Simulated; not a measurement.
Single-point calculation, with input and output: ScZn

- system: ScZn (Pm-3m, 2 atoms in the cell)
- method: DFT, r2SCAN, PAW with the program's default frozen-core files, scalar-relativistic, no spin polarisation

It belongs to a series of runs on one base structure; here: PAW files. Figures and captions count atoms from 1; the log counts them from 0 in places.

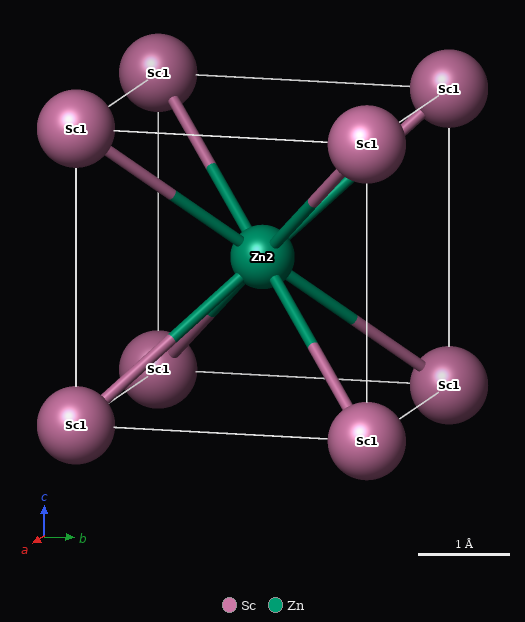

**Figure 1.** The structure (ball-and-stick view of the cell of the calculation, seen slightly off an axis; atoms are numbered from 1 in the order of the input). Near neighbours in the crystal (not all of them lie inside the picture): Sc has 8 Zn at 2.88 Å; Zn has 8 Sc at 2.88 Å.

### Input file
```yaml
crystal:
  lattice:
    - [3.3311091541, 0.0, 0.0]
    - [0.0, 3.3311091541, 0.0]
    - [0.0, 0.0, 3.3311091541]
  atoms:
    - { symbol: Sc, position: [0.0, 0.0, 0.0] }
    - { symbol: Zn, position: [0.5, 0.5, 0.5] }
kpoints:
  mp_grid: { grid: [12, 12, 12] }
scf:
  occupations: { method: fermi_dirac, width: 0.05 }
hamiltonian:
  xc: r2scan
  pseudopotentials: { kind: paw }
output:
  forces: true
  stress: true
  eigenvalues: true
  populations: true
  write_density: true
  write_potential: true
  elf: true
  volumetric_format: npy
```

Run as:
```bash
dft run input.yaml --threads 1 --pin off --max-ram 2048MiB --backend cpu --events-out ev --progress --plain --runs-dir out
```

### Log
```
Engine: dft, aarch64-unknown-linux-gnu
Pseudopotentials: kind: paw
Pseudopotential: Sc, paw, valence charge 11, recommended cutoff 500 eV (meta_gga), Sc.paw
Pseudopotential: Zn, paw, valence charge 12, recommended cutoff 500 eV (meta_gga), Zn.paw
Functional definition: r2SCAN
  parameter k0 = 0.174
  parameter k1 = 0.065
  parameter a1 = 4.9479
  exchange = r2scan_x(k0 = k0, k1 = k1, a1 = a1)
  correlation = r2scan_c
Crystal: 2 atoms, lattice volume = 36.963 Å³
Basis set: ecut = 500 eV, 925 PW (Γ), exchange–correlation on 100×100×100 points (64 copies of the dense FFT grid, shifted against one another)
Bands: 16, of which v1, the nominal top of the filled ones, is band 12 counted from 1 (11 counted from 0)
Symmetry: 48 space group operations
Space group: Pm-3m (ITA 221), of the structure as read, at distance tolerance 3.3e-5 Å
k-points: 84 of 1728
Non-local potential: Sc, projectors of the file, l = 0: 3, l = 1: 2, l = 2: 3, l = 3: 1
Non-local potential: Zn, projectors of the file, l = 0: 2, l = 1: 2, l = 2: 3, l = 3: 1
PAW form: soft (Blöchl's): semilocal exchange-correlation on the pseudo side does not see the compensation charge
PAW frozen core: Sc, regenerated for the run's functional (the file was generated under x = pbe(κ = 0.804, μ = 0.2195149727645171), c = pbe(β = 0.06672455060314922))
PAW frozen core: Zn, regenerated for the run's functional (the file was generated under x = pbe(κ = 0.804, μ = 0.2195149727645171), c = pbe(β = 0.06672455060314922))
PAW one-centre angular grid: Sc, 590 points (default); XC on 160 Gauss nodes
PAW one-centre angular grid: Zn, 590 points (default); XC on 261 of its mesh's 2673 points in the sphere
Initial density: superposition of atomic densities (neutral atoms: chi_scale 0, normalization atom), corrected by the library's trained network
Initial wavefunctions: pseudopotential atomic-orbital guess
Functional: x = r2scan, c = r2scan; τ floored in thin density (d = 2e-4 eV/Å³)
SCF iter   1: F=—  HF=-5467.118000 eV  |F-HF|=—  |Δ(HF+E_count)|=         —  Δρ=2.06e-2  dr2=1.67e-1  dr2_τ=3.93e-3  ethr=1.77e-3  ⟨swp⟩=5.4  Hψ=6786  notcnv=0
preconditioner: auto → none  [metal: Δε(μ)=0.019 eV  Ē_g=8.677 eV  σ=0.050 eV  W_gap=0.09  n_scr=6 (ndim 8)  ℏωp=23.7 eV  f_vac=0.000  D(μ)=1.37/eV (n_scr^D=6)  sad-step TF]
SCF iter   2: F=—  HF=-5467.110778 eV  |F-HF|=—  |Δ(HF+E_count)|=   7.22e-3  Δρ=5.40e-3  dr2=1.76e-2  dr2_τ=8.06e-4  ethr=7.25e-4  ⟨swp⟩=2.0  Hψ=3018  notcnv=0
SCF iter   3: F=—  HF=-5467.102393 eV  |F-HF|=—  |Δ(HF+E_count)|=   8.38e-3  Δρ=3.35e-3  dr2=2.55e-3  dr2_τ=5.06e-4  ethr=7.64e-5  ⟨swp⟩=2.0  Hψ=2585  notcnv=0
SCF iter   4: F=—  HF=-5467.101836 eV  |F-HF|=—  |Δ(HF+E_count)|=   5.57e-4  Δρ=8.90e-4  dr2=1.27e-4  dr2_τ=3.55e-5  ethr=1.11e-5  ⟨swp⟩=2.0  Hψ=2496  notcnv=0
SCF iter   5: F=—  HF=-5467.101947 eV  |F-HF|=—  |Δ(HF+E_count)|=   1.10e-4  Δρ=3.08e-4  dr2=1.39e-5  dr2_τ=3.21e-6  ethr=5.54e-7  ⟨swp⟩=2.1  Hψ=2247  notcnv=0
SCF iter   6: F=—  HF=-5467.101973 eV  |F-HF|=—  |Δ(HF+E_count)|=   2.62e-5  Δρ=2.38e-5  dr2=9.98e-8  dr2_τ=4.52e-8  ethr=4.35e-10  ⟨swp⟩=6.8  Hψ=9236  notcnv=0
SCF iter   7: F=-5467.101973 eV  HF=-5467.101973 eV  |F-HF|=1.98e-9  |Δ(HF+E_count)|=   1.65e-7  Δρ=5.17e-6  dr2=5.34e-9  dr2_τ=1.80e-10  ethr=4.34e-10  ⟨swp⟩=5.4  Hψ=7997  notcnv=0
SCF 1 converged in 7 iterations: F = -5467.101973 eV  dr2 = 5.34e-9
  greatest PAW one-centre occupation: 0.998 electrons in one spin orbital (limit 2), on the Sc atom at site 0 (counted from 0), in its partial waves of l = 0
SCF converged after 7 iterations
Free energy (F): -5467.101973 eV
Harris-Foulkes:  -5467.101973 eV  (|F-HF|=1.98e-9)
Internal energy: -5467.089018 eV  (E = F + TS)
E sigma→0 (E₀):  -5467.095496 eV
Entropy (-TS):   -0.012955 eV (-6.477 meV/atom)
Fermi energy:    10.744259 eV
--- Per-component energies (eV) ---
  E_band       = -119.484516
  E_kinetic    = 391.876764
  E_local      = -2371.324924  (includes V_loc(G=0)·N_el)
  E_nonlocal   = 691.518329
  E_hartree    = 936.827882
  E_xc         = -226.025934
  E_vxc        = -198.334151  (∫ρ·V_xc dr)
  E_paw        = -2806.836472  (= ΣΔE_a)
  E_vpaw       = -519.650320  (= ΣTr[D̂ρ^β])
  E_aug_tail   = -0.000058  (compensation charges beyond the density's cutoff)
  E_vtau       = 12.770467  (kinetic-family band-sum trace: ∫τ·v_τ [+ j·A + Jᵃ·Aᵃ] dr)
  E_ewald      = -2082.703494
  E_core_change = -0.421111  (= ΣΔE_core)
  E_smearing   = -0.012955  (= −TS)
  E_closure    = 0.000000  (closes the sum)
  Σ components = -5467.101973   (vs F -5467.101973, Δ=0.00e0)
--- Forces (eV/Å), atoms counted from 1 ---
  atom   1  Sc    -0.00000000    -0.00000000    -0.00000000
  atom   2  Zn     0.00000000    -0.00000000    -0.00000000
  max |Σ_I F_I| component: 1.52e-29 eV/Å
--- Stress (GPa, compression-positive) ---
       -0.034409       0.000000      -0.000000
       -0.000000      -0.034409       0.000000
        0.000000       0.000000      -0.034409
  P = ⅓ Tr σ = -0.0344 GPa (-0.344 kbar)
--- Band table (eV; the first three rows and the last of 84) ---
  k-point 0: bands = ["-41.1155", "-18.6648", "-18.6648", "-18.6648", "2.5830", "3.2827", "3.2827", "3.6286", "3.6286", "3.6286", "10.9257", "10.9257", "13.9023", "13.9023", "13.9023", "16.4323"]
  k-point 1: bands = ["-41.1144", "-18.6778", "-18.6637", "-18.6637", "2.6922", "3.2892", "3.3010", "3.6235", "3.6235", "3.6306", "10.8728", "10.9453", "13.6796", "13.6796", "13.9041", "15.9493"]
  k-point 2: bands = ["-41.1114", "-18.7133", "-18.6606", "-18.6606", "3.0004", "3.3069", "3.3673", "3.6095", "3.6095", "3.6360", "10.6121", "11.0002", "13.2219", "13.2219", "13.9091", "15.1060"]
  k-point 83: bands = ["-41.0678", "-18.8035", "-18.8035", "-18.8035", "3.4013", "3.4013", "3.4013", "3.8019", "3.8019", "8.8975", "8.8975", "8.8975", "11.7208", "14.7163", "14.7163", "16.0281"]
--- Löwdin populations: 2 sites ---
  site symbol       q [e]
     0     Sc     11.1701
     1     Zn     11.1257
  spilling = 0.030618 (of n_electrons = 23.000000)
```

### File populations.tsv
```
# site	symbol	l	j	q
# orbitals = lowdin
# n_electrons = 23.000000
# spilling = 0.030618
0	Sc	0_3S	-	1.978685
0	Sc	0_4S	-	1.010553
0	Sc	1_3P	-	5.995195
0	Sc	2_3D	-	2.185694
1	Zn	0_4S	-	1.188652
1	Zn	2_3D	-	9.937017
```

### File rho_z.tsv
```
# z_ang	rho[e/angstrom^3]
# format = dft-planar-average/11
# lattice	3.331109154	0.000000000	0.000000000
# lattice	0.000000000	3.331109154	0.000000000
# lattice	0.000000000	0.000000000	3.331109154
# sites	2
# site	21	0.000000000	0.000000000	0.000000000
# site	30	1.665554577	1.665554577	1.665554577
0.000000	8.813730e-1
0.133244	8.472353e-1
0.266489	7.463851e-1
0.399733	5.949130e-1
0.532977	4.341252e-1
0.666222	3.107173e-1
0.799466	2.487132e-1
0.932711	2.447216e-1
1.065955	2.913671e-1
1.199199	4.126046e-1
1.332444	6.732992e-1
1.465688	1.086164e0
1.598932	1.447127e0
1.732177	1.447127e0
1.865421	1.086164e0
1.998665	6.732992e-1
2.131910	4.126046e-1
2.265154	2.913671e-1
2.398399	2.447216e-1
2.531643	2.487132e-1
2.664887	3.107173e-1
2.798132	4.341252e-1
2.931376	5.949130e-1
3.064620	7.463851e-1
3.197865	8.472353e-1
```

### File v_z.tsv
```
# z_ang	v_es[eV]	v_tot[eV]
# format = dft-planar-average/11
# xc	r2scan
# density_cutoff_ev	2000
# datasets	Sc=:simpson_from_first_knot:soft:shift=0	Zn=:simpson_from_first_knot:soft:shift=0
# lattice	3.331109154	0.000000000	0.000000000
# lattice	0.000000000	3.331109154	0.000000000
# lattice	0.000000000	0.000000000	3.331109154
# sites	2
# site	21	0.000000000	0.000000000	0.000000000
# site	30	1.665554577	1.665554577	1.665554577
0.000000	-3.060300e-1	-1.211490e1
0.133244	1.263419e-1	-1.165088e1
0.266489	1.318868e0	-1.029079e1
0.399733	2.987995e0	-8.311733e0
0.532977	4.767689e0	-6.163931e0
0.666222	6.278747e0	-4.247491e0
0.799466	7.056166e0	-3.109108e0
0.932711	7.055992e0	-3.093408e0
1.065955	6.596674e0	-4.052028e0
1.199199	5.882265e0	-5.366765e0
1.332444	5.114549e0	-6.768205e0
1.465688	4.486925e0	-7.915594e0
1.598932	4.139401e0	-8.499213e0
1.732177	4.139401e0	-8.499213e0
1.865421	4.486925e0	-7.915594e0
1.998665	5.114549e0	-6.768205e0
2.131910	5.882265e0	-5.366765e0
2.265154	6.596674e0	-4.052028e0
2.398399	7.055992e0	-3.093408e0
2.531643	7.056166e0	-3.109108e0
2.664887	6.278747e0	-4.247491e0
2.798132	4.767689e0	-6.163931e0
2.931376	2.987995e0	-8.311733e0
3.064620	1.318868e0	-1.029079e1
3.197865	1.263419e-1	-1.165088e1
```

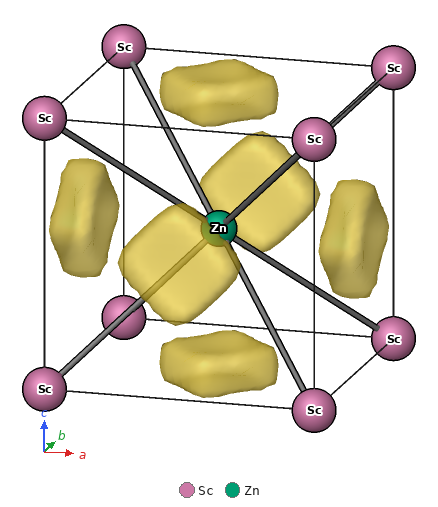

**Figure 2.** Isosurface of the ELF at 0.5 (yellow), seen slightly off an axis. Core shells and regions of very low density are left out. Sticks mark near contacts. The outline is the cell set on symmetry axes. Profiles from the grid: Sc–Zn (2.88 Å): the ELF is about 0.25 at the midpoint; no localised pair between them. In a PAW calculation such maps are meaningful between the atoms, not at the nuclei.

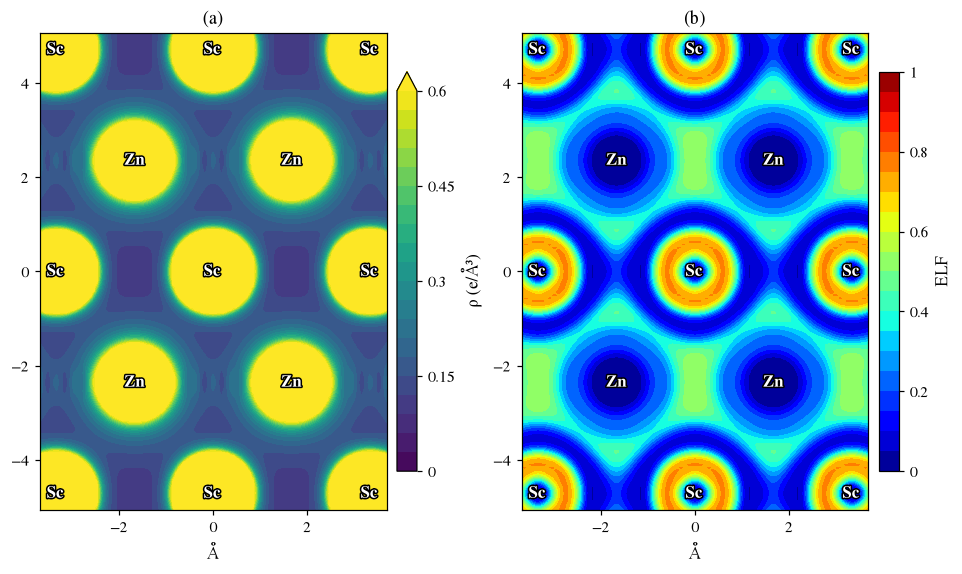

**Figure 3.** (a) valence pseudo-density; (b) electron localisation function on the (101) plane of the conventional cell. Atoms in the plane: Sc and Zn. Sc–Zn (2.88 Å): the density is about 0.17 e/Å³ at the midpoint; the ELF is about 0.25 at the midpoint (no localised pair between them). Away from the nuclei the density in this plane falls to 0.1 e/Å³ at its lowest. The strong features right at Sc lie inside the PAW spheres (semicore, d or f shells) and say nothing about bonding.

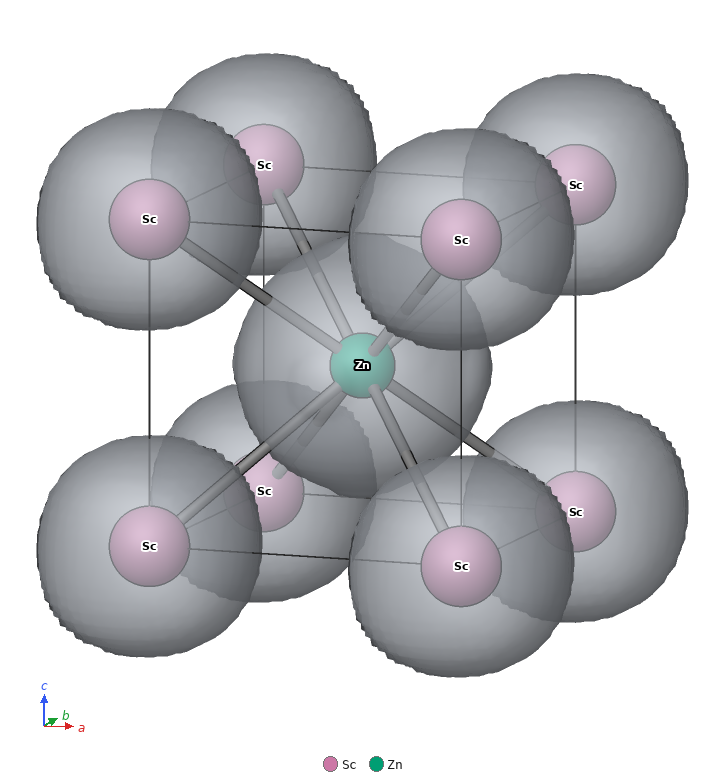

**Figure 4.** Isosurface of the valence charge density (pseudo) at 0.2 e/Å³ (grey), seen slightly off an axis. Sticks mark near contacts. The outline is the cell set on symmetry axes. At this value the density breaks into separate islands; it holds about 85 % of the electrons treated as valence (semicore included). It is pinched off along the Sc–Zn (2.88 Å) contacts. On the grid the lowest density along these lines, outside the cores, is 0.16 e/Å³ (Sc–Zn, 2.88 Å).

### Summary

```json
{"quantity": "outcome", "value": "converged"}
{"quantity": "space group (tolerance 0.01 Å)", "value": "Pm-3m (221)"}
{"quantity": "electrons treated", "value": "23"}
{"quantity": "free energy", "value": "−5467.1020 eV"}
{"quantity": "Fermi energy", "value": "10.744 eV"}
{"quantity": "pressure", "value": "−0.03 GPa"}
{"quantity": "largest force (length of the vector)", "value": "under 0.001 eV/Å"}
{"quantity": "hardware", "value": "1 thread of Arm Neoverse V1, 112 GiB of memory available, shared host"}
{"quantity": "wall time", "value": "12 s"}
{"quantity": "peak memory", "value": "0.41 GiB"}
```
